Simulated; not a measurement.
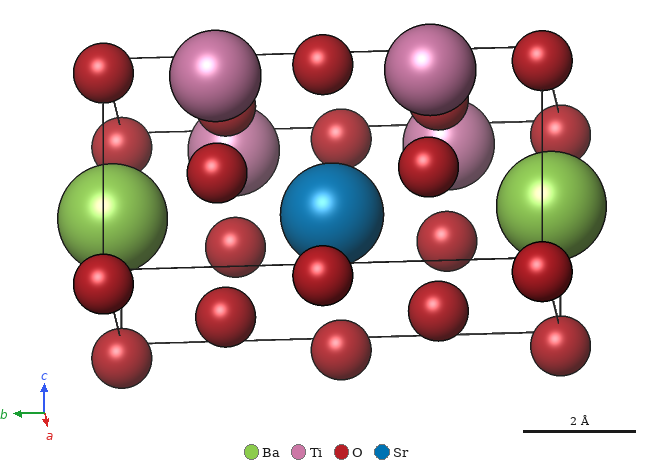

The crystal in a spheres-only representation, seen from a general direction. The frame is the conventional unit cell; atoms at its boundary are shown with their periodic copies.

BaSrTi$_{2}$O$_{6}$, space group Pmm2 (No. 25), a = 3.94 Å, b = 7.88 Å, c = 4.01 Å, α = 90.00°, β = 90.00°, γ = 90.00°.

Method used: difference of finished runs, DFT, HSE06, plane waves, PAW. It ran with 420 eV cutoff.

Question: Predict the gap.

Answer: An insulator at this level, with a gap of 3.34 eV.

The structure comes from a structure type filled with these elements by a generator (whether the compound takes this form wasn't checked). Earlier steps of the study may have refined or changed the cell and positions. It was the input of a calculation with the program.
